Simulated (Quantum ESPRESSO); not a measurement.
# MgS, zinc blende or diamond type, strained in the (001) plane, stepped through biaxial strain in the plane, part 5 of 6

Wanted: a table for MgS, zinc blende or diamond type, strained in the (001) plane against biaxial strain in the plane, and what can be fitted to it.

Quantum ESPRESSO 7.5; plane-wave DFT, PBE, GBRV ultrasoft pseudopotentials.

So far. Step 6 (Variable-cell relaxation, -3 %):  The last row is no step: it is a fresh SCF in the final cell with a new plane-wave basis, -1 meV from the row before.

The structure was built from a prototype and need not be the compound's stable phase.

## 9. Variable-cell relaxation, 3 %

File m7.relax.in:

```
&control
  prefix = 'm7.relax'
  outdir = './out'
  pseudo_dir = './pseudo'
  nstep = 40
  forc_conv_thr = 0.001
  calculation = 'vc-relax'
/
&system
  ibrav = 0
  nat = 4
  ntyp = 2
  ecutwfc = 50
  ecutrho = 250
  occupations = 'fixed'
/
&electrons
  conv_thr = 1e-10
  mixing_beta = 0.6
  electron_maxstep = 120
/
&ions
/
&cell
  cell_dofree = 'z'
  press_conv_thr = 0.3
/
ATOMIC_SPECIES
  Mg  24.3050  mg_pbe_v1.4.uspp.F.UPF
  S   32.0600  s_pbe_v1.4.uspp.F.UPF
CELL_PARAMETERS angstrom
  4.14818085665000 0.00000000000000 0.00000000000000
  0.00000000000000 4.14818085665000 0.00000000000000
  0.00000000000000 0.00000000000000 5.69506109300000
ATOMIC_POSITIONS crystal
  Mg  0.000000000000 0.000000000000 0.000000000000
  S   0.500000000000 0.000000000000 0.250000011500
  Mg  0.500000000000 0.500000000000 0.500000000000
  S   0.000000000000 0.500000000000 0.749999988500
K_POINTS automatic
  6 6 6 0 0 0
```

On the command line:

```bash
$ OMP_NUM_THREADS=1 mpirun -n 4 pw.x -nk 4 -in m7.relax.in > m7.relax.out
```

Log:

```text
[banner, memory and clock lines left out]
Program PWSCF v.7.5 starts
[...]
Message from routine setup:
[...]
number of electrons       =        32.00
     number of Kohn-Sham states=           16
     kinetic-energy cutoff     =      50.0000  Ry
     charge density cutoff     =     250.0000  Ry
[...]
number of k points=    40
[...]
Dense  grid:    44087 G-vectors     FFT dimensions: (  40,  40,  60)
[...]
Starting wfcs are   18 randomized atomic wfcs
[...]
estimated scf accuracy    <       0.42513840 Ry
[...]
estimated scf accuracy    <       0.05152646 Ry
[...]
estimated scf accuracy    <       0.00378769 Ry
[...]
estimated scf accuracy    <       0.00097499 Ry
[...]
estimated scf accuracy    <       0.00029369 Ry
[...]
estimated scf accuracy    <       0.00003409 Ry
[...]
estimated scf accuracy    <       0.00000699 Ry
[...]
estimated scf accuracy    <       0.00000421 Ry
[...]
estimated scf accuracy    <       0.00000018 Ry
[...]
estimated scf accuracy    <       0.00000003 Ry
[...]
estimated scf accuracy    <       0.00000002 Ry
[...]
estimated scf accuracy    <          2.0E-10 Ry
[...]
highest occupied level (ev):     2.4588
!    total energy              =    -299.25915739 Ry
     estimated scf accuracy    <          4.2E-11 Ry
[...]
one-electron contribution =    -234.73915294 Ry
     hartree contribution      =     117.42078220 Ry
     xc contribution           =     -50.78192278 Ry
     ewald contribution        =    -131.15886387 Ry
     convergence has been achieved in  13 iterations
[...]
Total force =     0.000000     Total SCF correction =     0.000006
[...]
estimated scf accuracy    <       0.00000330 Ry
[...]
estimated scf accuracy    <       0.00000041 Ry
[...]
estimated scf accuracy    <       0.00000002 Ry
[...]
estimated scf accuracy    <          2.8E-09 Ry
[...]
estimated scf accuracy    <          1.7E-10 Ry
[...]
highest occupied level (ev):     2.4972
!    total energy              =    -299.25960235 Ry
     estimated scf accuracy    <          1.6E-11 Ry
[...]
one-electron contribution =    -234.44112359 Ry
     hartree contribution      =     117.31740120 Ry
     xc contribution           =     -50.78801220 Ry
     ewald contribution        =    -131.34786776 Ry
     convergence has been achieved in   6 iterations
[...]
Total force =     0.000000     Total SCF correction =     0.000000
[...]
WARNING: bfgs curvature condition failed, Theta= 0.884
[...]
estimated scf accuracy    <       0.00000396 Ry
[...]
estimated scf accuracy    <       0.00000049 Ry
[...]
estimated scf accuracy    <       0.00000003 Ry
[...]
estimated scf accuracy    <          3.4E-09 Ry
[...]
estimated scf accuracy    <          2.1E-10 Ry
[...]
estimated scf accuracy    <          1.8E-11 Ry
[...]
estimated scf accuracy    <          4.8E-12 Ry
[...]
highest occupied level (ev):     2.5399
!    total energy              =    -299.26004100 Ry
     estimated scf accuracy    <          1.2E-13 Ry
[...]
one-electron contribution =    -234.10985086 Ry
     hartree contribution      =     117.20228915 Ry
     xc contribution           =     -50.79472947 Ry
     ewald contribution        =    -131.55774983 Ry
     convergence has been achieved in   8 iterations
[...]
Total force =     0.000000     Total SCF correction =     0.000000
[...]
estimated scf accuracy    <       0.00000905 Ry
[...]
estimated scf accuracy    <       0.00000112 Ry
[...]
estimated scf accuracy    <       0.00000007 Ry
[...]
estimated scf accuracy    <          6.4E-09 Ry
[...]
estimated scf accuracy    <          2.4E-10 Ry
[...]
estimated scf accuracy    <          2.4E-11 Ry
[...]
estimated scf accuracy    <          3.4E-12 Ry
[...]
highest occupied level (ev):     2.6045
!    total energy              =    -299.26059880 Ry
     estimated scf accuracy    <          9.4E-14 Ry
[...]
one-electron contribution =    -233.60618216 Ry
     hartree contribution      =     117.02696003 Ry
     xc contribution           =     -50.80485863 Ry
     ewald contribution        =    -131.87651804 Ry
     convergence has been achieved in   8 iterations
[...]
Total force =     0.000000     Total SCF correction =     0.000000
[...]
estimated scf accuracy    <       0.00001984 Ry
[...]
estimated scf accuracy    <       0.00000251 Ry
[...]
estimated scf accuracy    <       0.00000013 Ry
[...]
estimated scf accuracy    <       0.00000002 Ry
[...]
estimated scf accuracy    <          8.9E-10 Ry
[...]
estimated scf accuracy    <          9.5E-11 Ry
[...]
estimated scf accuracy    <          2.9E-11 Ry
[...]
highest occupied level (ev):     2.7031
!    total energy              =    -299.26120895 Ry
     estimated scf accuracy    <          3.7E-13 Ry
[...]
one-electron contribution =    -232.83509737 Ry
     hartree contribution      =     116.75778618 Ry
     xc contribution           =     -50.82015920 Ry
     ewald contribution        =    -132.36373856 Ry
     convergence has been achieved in   8 iterations
[...]
Total force =     0.000000     Total SCF correction =     0.000000
[...]
estimated scf accuracy    <       0.00004211 Ry
[...]
estimated scf accuracy    <       0.00000598 Ry
[...]
estimated scf accuracy    <       0.00000030 Ry
[...]
estimated scf accuracy    <       0.00000003 Ry
[...]
estimated scf accuracy    <          6.4E-10 Ry
[...]
estimated scf accuracy    <          1.4E-11 Ry
[...]
highest occupied level (ev):     2.8547
!    total energy              =    -299.26161102 Ry
     estimated scf accuracy    <          6.2E-13 Ry
[...]
one-electron contribution =    -231.64230839 Ry
     hartree contribution      =     116.33968622 Ry
     xc contribution           =     -50.84335444 Ry
     ewald contribution        =    -133.11563441 Ry
     convergence has been achieved in   7 iterations
[...]
Total force =     0.000000     Total SCF correction =     0.000000
[...]
estimated scf accuracy    <       0.00000101 Ry
[...]
estimated scf accuracy    <       0.00000013 Ry
[...]
estimated scf accuracy    <          7.7E-09 Ry
[...]
estimated scf accuracy    <          6.5E-10 Ry
[...]
estimated scf accuracy    <          2.2E-11 Ry
[...]
estimated scf accuracy    <          3.3E-12 Ry
[...]
estimated scf accuracy    <          1.4E-12 Ry
[...]
highest occupied level (ev):     2.8779
!    total energy              =    -299.26161797 Ry
     estimated scf accuracy    <          1.2E-13 Ry
[...]
one-electron contribution =    -231.45933633 Ry
     hartree contribution      =     116.27537188 Ry
     xc contribution           =     -50.84686283 Ry
     ewald contribution        =    -133.23079069 Ry
     convergence has been achieved in   8 iterations
[...]
Total force =     0.000000     Total SCF correction =     0.000000
[...]
number of electrons       =        32.00
     number of Kohn-Sham states=           16
     kinetic-energy cutoff     =      50.0000  Ry
     charge density cutoff     =     250.0000  Ry
[...]
number of k points=    40
[...]
Dense  grid:    42187 G-vectors     FFT dimensions: (  40,  40,  54)
[...]
Starting wfcs are   18 randomized atomic wfcs
[...]
estimated scf accuracy    <       0.37587559 Ry
[...]
estimated scf accuracy    <       0.03187059 Ry
[...]
estimated scf accuracy    <       0.00233054 Ry
[...]
estimated scf accuracy    <       0.00015695 Ry
[...]
estimated scf accuracy    <       0.00000212 Ry
[...]
estimated scf accuracy    <       0.00000305 Ry
[...]
estimated scf accuracy    <       0.00000043 Ry
[...]
estimated scf accuracy    <       0.00000003 Ry
[...]
estimated scf accuracy    <          4.8E-10 Ry
[...]
estimated scf accuracy    <          4.9E-11 Ry
[...]
estimated scf accuracy    <          1.7E-11 Ry
[...]
estimated scf accuracy    <          8.7E-12 Ry
[...]
estimated scf accuracy    <          1.4E-12 Ry
[...]
```

Run time: 1.7 min. Hardware: 4 MPI ranks of Arm Neoverse V1, shared host; peak memory 0.47 GiB.

The steps of the relaxation:

```tsv
step	energy less that of the first step (eV)	largest force (eV/Å)	volume (Å³)
1	0.0000	0.0000	98.00
2	-0.0061	0.0000	97.59
3	-0.0120	0.0000	97.13
4	-0.0196	0.0000	96.45
5	-0.0279	0.0000	95.43
6	-0.0334	0.0000	93.91
7	-0.0335	0.0000	93.68
8	-0.0328	0.0000	93.68
```

```tsv
conventional cell, symmetrised	before	after	change
a (Å)	4.148	4.148	+0.0 %
b (Å)	4.148	4.148	+0.0 %
c (Å)	5.695	5.444	-4.4 %
volume (Å³/atom)	24.50	23.42	-4.4 %
```

The relaxed structure:

```xyz
4
Lattice="4.1482 0.0000 0.0000 0.0000 4.1482 0.0000 0.0000 0.0000 5.4439" Properties=species:S:1:pos:R:3 pbc="T T T"
Mg    0.0000    0.0000    0.0000
S     2.0741    0.0000    1.3610
Mg    2.0741    2.0741    2.7220
S     0.0000    2.0741    4.0829
```

 The last row is no step: it is a fresh SCF in the final cell with a new plane-wave basis, +1 meV from the row before.

Numbers from this step:

| Item | Value |
| --- | --- |
| free energy | -4071.6611 eV |
| valence top, on the run's zero | 2.878 eV |

## 10. SCF with pw.x, 3 %

File m7.scf.in:

```
&control
  prefix = 'm7.scf'
  outdir = './out'
  pseudo_dir = './pseudo'
  calculation = 'scf'
  tprnfor = .true.
/
&system
  ibrav = 0
  nat = 4
  ntyp = 2
  ecutwfc = 40
  ecutrho = 200
  occupations = 'fixed'
  nbnd = 20
/
&electrons
  conv_thr = 1e-09
  mixing_beta = 0.6
  electron_maxstep = 120
/
ATOMIC_SPECIES
  Mg  24.3050  mg_pbe_v1.4.uspp.F.UPF
  S   32.0600  s_pbe_v1.4.uspp.F.UPF
CELL_PARAMETERS angstrom
  4.14818085700000 0.00000000000000 0.00000000000000
  0.00000000000000 4.14818085700000 0.00000000000000
  0.00000000000000 0.00000000000000 5.44390650700000
ATOMIC_POSITIONS crystal
  Mg  0.000000000000 0.000000000000 0.000000000000
  S   0.500000000000 0.000000000000 0.250000024600
  Mg  0.500000000000 0.500000000000 0.500000000000
  S   0.000000000000 0.500000000000 0.749999975400
K_POINTS automatic
  6 6 6 0 0 0
```

On the command line:

```bash
$ OMP_NUM_THREADS=1 mpirun -n 4 pw.x -nk 4 -in m7.scf.in > m7.scf.out
```

Log:

```text
[banner, memory and clock lines left out]
Program PWSCF v.7.5 starts
[...]
Message from routine setup:
[...]
number of electrons       =        32.00
     number of Kohn-Sham states=           20
     kinetic-energy cutoff     =      40.0000  Ry
     charge density cutoff     =     200.0000  Ry
[...]
number of k points=    40
[...]
Dense  grid:    30219 G-vectors     FFT dimensions: (  36,  36,  48)
[...]
Starting wfcs are   18 randomized atomic wfcs +    2 random wfcs
[...]
estimated scf accuracy    <       0.38225133 Ry
[...]
estimated scf accuracy    <       0.03834762 Ry
[...]
estimated scf accuracy    <       0.00264055 Ry
[...]
estimated scf accuracy    <       0.00014039 Ry
[...]
estimated scf accuracy    <       0.00000179 Ry
[...]
estimated scf accuracy    <       0.00000009 Ry
[...]
estimated scf accuracy    <          8.0E-09 Ry
[...]
estimated scf accuracy    <          1.0E-09 Ry
[...]
highest occupied, lowest unoccupied level (ev):     2.8780    6.0461
!    total energy              =    -299.26106379 Ry
     estimated scf accuracy    <          1.2E-10 Ry
[...]
one-electron contribution =    -231.46299349 Ry
     hartree contribution      =     116.28041200 Ry
     xc contribution           =     -50.84769160 Ry
     ewald contribution        =    -133.23079070 Ry
     convergence has been achieved in   9 iterations
[...]
Total force =     0.000001     Total SCF correction =     0.000002
[...]
```

It took 9.7 s on 4 MPI ranks; peak memory 0.36 GiB; 38 s of CPU time.

Read from the output:

* free energy: -4071.6542 eV
* conduction bottom, on the run's zero: 6.046 eV
* gap by band count: 3.168 eV

## 11. Complex bands with pwcond.x, 3 %

File m7.cbs.in:

```
&inputcond
  outdir = './out'
  prefixl = 'm7.scf'
  band_file = 'm7.cbs'
  ikind = 0
  ewind = 4.0
  epsproj = 1e-05
  nz1 = 7
  energy0 = 5.55
  denergy = -0.15
/
3
  0.00000000 0.00000000 1.00000000
  0.50000000 0.00000000 1.00000000
  0.50000000 0.50000000 1.00000000
45
```

On the command line:

```bash
$ OMP_NUM_THREADS=1 mpirun -n 4 pwcond.x -in m7.cbs.in > m7.cbs.out
```

Log:

```text
[banner, memory and clock lines left out]
Program PWCOND v.7.5 starts
[citation notice left out]

[...]
./out/m7.scf.save/

     IMPORTANT: XC functional enforced from input :
     Exchange-correlation= PBE
                           (   1   4   3   4   0   0   0)
     Any further DFT definition will be discarded
     Please, verify this is what you really want

     Reading collected, re-writing distributed wavefunctions

===== INPUT FILE containing the left lead =====

     GEOMETRY:

     lattice parameter (alat)  =       7.8389  a.u.
[...]
Right moving states:
   k1(2pi/a)   k2(2pi/a)   E-Ef (eV)
 Left moving states:
   k1(2pi/a)   k2(2pi/a)   E-Ef (eV)

---  E-Ef =   -1.0500000  k =    0.5000000   0.5000000
---  ie =         45  ik =          3
 Nchannels of the left tip =            4
 Right moving states:
   k1(2pi/a)   k2(2pi/a)   E-Ef (eV)
  -0.1107614  -0.0000000  -1.0500000
  -0.1107614  -0.0000000  -1.0500000
  -0.1110940   0.0000000  -1.0500000
  -0.1112057  -0.0000000  -1.0500000
 Left moving states:
   k1(2pi/a)   k2(2pi/a)   E-Ef (eV)
   0.1107614  -0.0000000  -1.0500000
   0.1107614  -0.0000000  -1.0500000
   0.1110940   0.0000000  -1.0500000
   0.1112057  -0.0000000  -1.0500000

[...]
```

It took 3 min on 4 MPI ranks; peak memory 0.3 GiB.

K across = (0, 0) in the cell's reciprocal vectors; values within 0.0025 1/Å of each other count once, columns are sorted by size at each energy, a dash where no further value was kept. Im kz of the slowest decaying states against energy, zero at the highest filled level of the SCF mesh:

```tsv
energy (eV)	decay 1 (Å⁻¹)	decay 2 (Å⁻¹)	decay 3 (Å⁻¹)
-1.050	0.69	1.28	1.75
-0.450	0.66	1.22	1.69
0.000	0.013	0.241	0.634
0.450	0.177	0.428	0.603
1.050	0.231	0.545	0.556
1.500	0.24	0.515	0.597
1.950	0.23	0.468	0.632
2.550	0.184	0.389	0.659
3.000	0.103	0.311	0.668
3.450	0.194	0.671	0.69
4.050	0.557	0.663	1.25
4.500	0.427	0.649	1.20
4.950	0.227	0.628	1.15
5.550	0.145	0.587	1.08
```

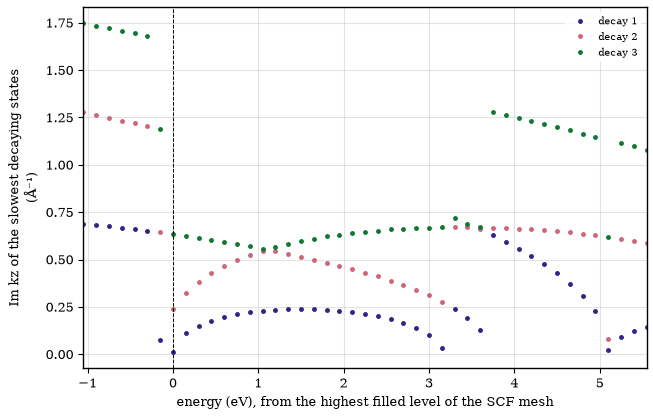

Im kz of the slowest decaying states, plotted against energy.

(Part 5 of 6 ends here.)

[Logs are printed without paths, hosts, clocks, repeated set-up lines and the standing remarks that a program may print on its own settings, such as how far it seeks lower states.]

[Hosts, paths, dates, database ids (printed as entryN), source tags and the programs' standing remarks are cut or masked in the printed files.]

[Maps of the electrostatic potential energy from the unnamed code leave out the sawtooth potential of an applied field or a dipole correction, so their vacuum need not be flat; planar profiles and work functions include it.]
